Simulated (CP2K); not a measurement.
# Nitronium: bond lengths and angles

Nitronium (NO₂, charge +1), its geometry optimised with PBE in CP2K.

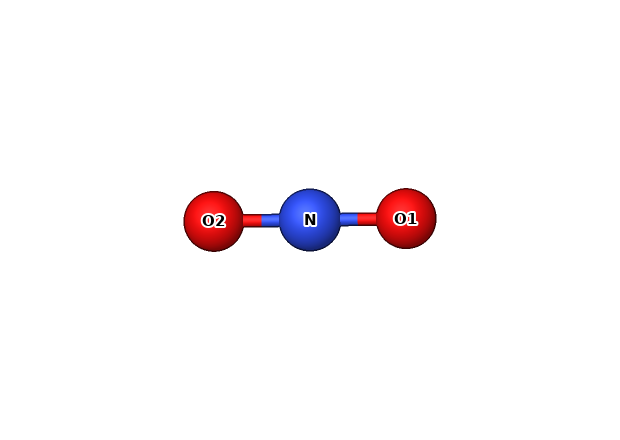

| bond | length (Å) |
| --- | --- |
| O1–N | 1.134 |
| N–O2 | 1.134 |

| angle | degrees |
| --- | --- |
| O1–N–O2 | 180.0 |

Cost of the run (CP2K, relaxation, PBE, NO2, 3 atoms, charge +1, basis TZV2P-MOLOPT): 19 s of wall time on 2 threads of Arm Neoverse V2, shared host.
